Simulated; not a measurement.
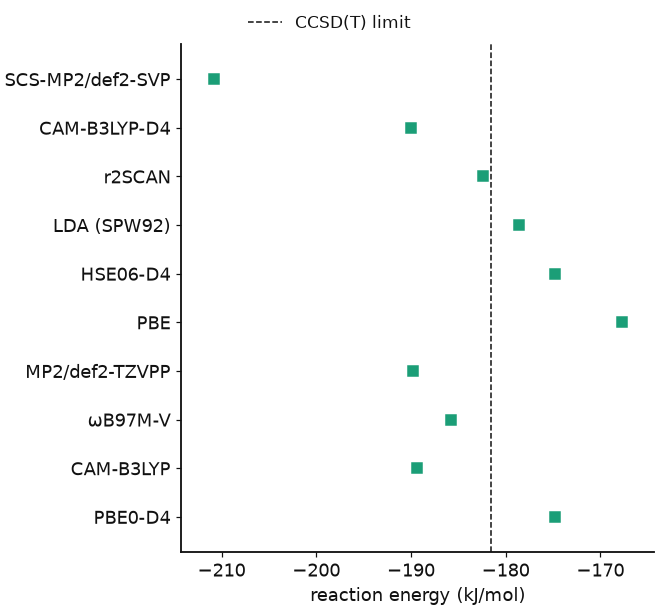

Electronic reaction energy of BSiH₄F (FB[SiH3]) + SiH₄O (O[SiH3]) → BSiH₄OF (FBO[SiH3]) + SiH₄ ([SiH4]) (SMILES in brackets) at several levels (functionals in def2-TZVPP unless a basis is named), isolated molecules at PBE0-D4 triple-zeta geometries, minima by their frequencies, no zero-point or thermal terms. The line is frozen-core CCSD(T) at the basis limit (MP2 extrapolated from triple and quadruple zeta, plus CCSD(T) less MP2 in a smaller set). No dispersion term is added to r2SCAN, PBE and CAM-B3LYP. The distance of SCS-MP2/def2-SVP and MP2/def2-TZVPP to the limit includes basis error.

### Which level comes closest to the line (CCSD(T) limit), and which misses most?

Closest r2SCAN (−182.4 kJ/mol), against −181.6 kJ/mol; farthest SCS-MP2/def2-SVP (−210.8 kJ/mol).

### What do zero-point energy and temperature add?

Zero-point change −1.9 kJ/mol; at 298.15 K and 1 bar the CCSD(T) limit plus thermal terms gives an enthalpy of reaction of −183.8 and a free energy of −173.8 kJ/mol (harmonic PBE0-D4 modes, ideal gas).

Note: one conformer of each flexible molecule.
